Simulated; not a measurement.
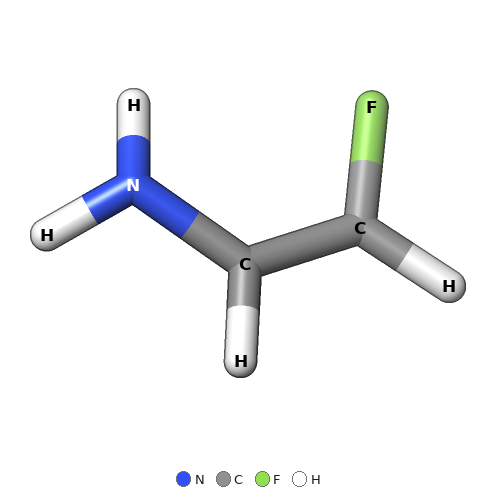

The picture shows the input geometry.

Input:

```yaml
crystal:
  periodic: [false, false, false]
  atoms:
    - {symbol: N, position_ang: [-0.262324, 1.162403, -0.395541]}
    - {symbol: C, position_ang: [0.210684, 0.154494, 0.425811]}
    - {symbol: C, position_ang: [0.356269, -1.118217, 0.081926]}
    - {symbol: F, position_ang: [-0.041073, -1.547269, -1.136909]}
    - {symbol: H, position_ang: [-0.748987, 0.835581, -1.215983]}
    - {symbol: H, position_ang: [-0.766035, 1.893997, 0.078024]}
    - {symbol: H, position_ang: [0.548835, 0.451875, 1.410795]}
    - {symbol: H, position_ang: [0.794729, -1.889965, 0.696077]}
basis:
  gaussian: {orbitals: def2-SVP}
hamiltonian: {xc: {name: PBE}, dispersion: d3bj}
md: {timestep: 1 fs, n_steps: 20, ensemble: nve, temperature: 1500, initial_velocities: maxwell_boltzmann, seed: 415}
```

Command:

```sh
dft run in.yaml --threads 2 --pin off --events-out ev --progress --plain --max-ram 4352MiB
```

Result (its end):

```
mean field -6332.79853889 eV, -232.7260537793 hartree, gradient 7.9e-6 eV, S^2 0.000000; 1 other end points of the search recorded, 0 dependent functions left out
the calculation of the forces begins
reference -6332.79856482 eV, -232.7260547320 hartree; 16, 16 occupied and 60, 60 virtual orbitals, 868 factors
md step    20: t =    20.00 fs  T =   984.1 K  F+E_penalty+E_count = -6332.91607890 eV  E_kin = 0.763204 eV  conserved = -6332.15287473 eV  (51 SCF iters, 3 dispersion substeps)
Total energy: -6332.91610483 eV, -232.7303742477 hartree
Atom 0 at    -0.286454     1.092379    -0.438525 Å, force     1.495683     0.194309     1.080656 eV/Å
Atom 1 at     0.278233     0.143866     0.422133 Å, force    -0.105298     3.029993     1.827230 eV/Å
Atom 2 at     0.274384    -1.144577     0.171110 Å, force     1.917496    -3.621995    -0.747088 eV/Å
Atom 3 at    -0.019432    -1.461835    -1.171847 Å, force    -0.186264    -0.426208     1.446964 eV/Å
Atom 4 at    -0.908095     0.656351    -1.074021 Å, force    -0.983886    -0.507271    -1.186369 eV/Å
Atom 5 at    -0.722289     1.842793     0.079564 Å, force    -0.271070     0.482886     0.064456 eV/Å
Atom 6 at     0.711365     0.571809     1.392818 Å, force    -0.594496    -0.695631    -0.981510 eV/Å
Atom 7 at     0.845811    -1.975923     0.807474 Å, force    -1.272165     1.543917    -1.504340 eV/Å
Dipole moment:    -0.163848     0.265559     0.317192 e Å
```

Self-consistency was reached.

Time and hardware: the run behind this (8 atoms in its input) took 19 s of wall time on 2 threads of Arm Neoverse V2. The host was shared, and the program was a development build.
